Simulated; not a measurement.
Computed against measured: atomisation enthalpy at 298 K

8 molecules holding an element past argon; the atomisation enthalpy at 298 K in kJ/mol, computed less measured. Shapes, held fixed at every level: PBE0-D4/def2-TZVP. Flexible molecules stand in one conformer, not always the lowest. Thermal terms are harmonic and unscaled (PBE0-D4/def2-TZVP); the spin-orbit lowering of the free atoms is taken from their spectra. Programs: an electronic-structure code. Measured values: Active Thermochemical Tables, CRC Handbook of Chemistry and Physics, NIST-JANAF tables.

Levels: A = r2SCAN-D4/def2-TZVPP; B = r2SCAN0-D4/def2-TZVPP; C = B2PLYP/def2-TZVPP.

| molecule | from tabulated heats | A | B | C |
| --- | --- | --- | --- | --- |
| IBr (iodine monobromide) | 178 | -9 | -25 | -25 |
| HI (hydrogen iodide) | 298 | -8 | -14 | -11 |
| I2 (iodine) | 151 | -16 | -30 | -29 |
| BBr3 (boron tribromide) | 1110 | +41 | +10 | -20 |
| SiBr4 (tetrabromosilane) | 1313 | +25 | -5 | -57 |
| GeCl4 (SMILES [Cl][Ge]([Cl])([Cl])[Cl]) | 1353 | +46 | +11 | -29 |
| C2H3BrO (acetyl bromide) | 2639 | +25 | -47 | -28 |
| C3H6I2 (1,2-diiodopropane) | 3637 | -3 | -48 | -62 |

Question: Sum up the errors.

Answer: 
```tsv
level	kind	mean error	mean absolute error	worst case
r2SCAN-D4/def2-TZVPP	meta-GGA	+12.6	21.6	GeCl4
r2SCAN0-D4/def2-TZVPP	global hybrid	-18.5	23.8	C3H6I2
B2PLYP/def2-TZVPP	double hybrid	-32.6	32.6	C3H6I2
```

On this set r2SCAN-D4/def2-TZVPP has the smallest mean absolute error and B2PLYP/def2-TZVPP the largest. r2SCAN0-D4/def2-TZVPP is too low in 6 of 8; B2PLYP/def2-TZVPP is too low in 8 of 8. The heats of SiBr4 (tetrabromosilane), GeCl4 (germanium tetrachloride), C2H3BrO (acetyl bromide), C3H6I2 (1,2-diiodopropane) come from older tables and can be uncertain by 10 kJ/mol or more. The molecules' own spin-orbit lowering is left out, so errors for iodides read a little too negative. Heats of the atoms come from ATcT where it has them, that of boron, 570 kJ/mol, from recent work. With so many references in doubt the order of the levels isn't settled. The tabulated value of BBr3 is in doubt (older tables, estimates, or at odds with other calculations) and kept here. Over the 7 molecules whose values aren't doubted the mean absolute errors are A 18.9; B 25.7; C 34.4. The smallest two are near a tie. For atoms past krypton def2 sets carry core potentials with scalar relativity. Relativity is left out for Br, Ge. Outer-core shells of Br, Ge, I are correlated, in sets that cover them unevenly. The set is small.

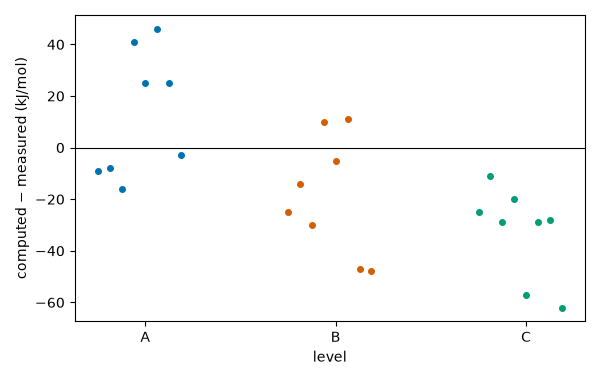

Errors of each level, one point a molecule.

Timing: 32 timed runs behind this (inputs of 2 to 11 atoms) took 0.6 s to 2.3 min of wall time each (median 3.6 s), on 2 to 4 threads of various AMD EPYC, Arm Neoverse and Intel Xeon processors (where recorded), plus one NVIDIA H100 GPU for 5 of the runs. Of these: r2SCAN-D4/def2-TZVPP single point (8 runs), 0.8 to 11 s each on 2 to 4 threads, plus one NVIDIA H100 GPU for one of the runs; r2SCAN0-D4/def2-TZVPP single point (8 runs), 0.6 to 16 s each on 2 to 4 threads, plus one NVIDIA H100 GPU for one of the runs; PBE0-D4/def2-TZVP vibrational analysis (8 runs), 3.5 s to 2.3 min each on 2 to 4 threads, plus one NVIDIA H100 GPU for 2 of the runs. The times give a sense of scale, and aren't a controlled comparison. Some hosts and some GPUs were shared with other jobs. The program was a development build.
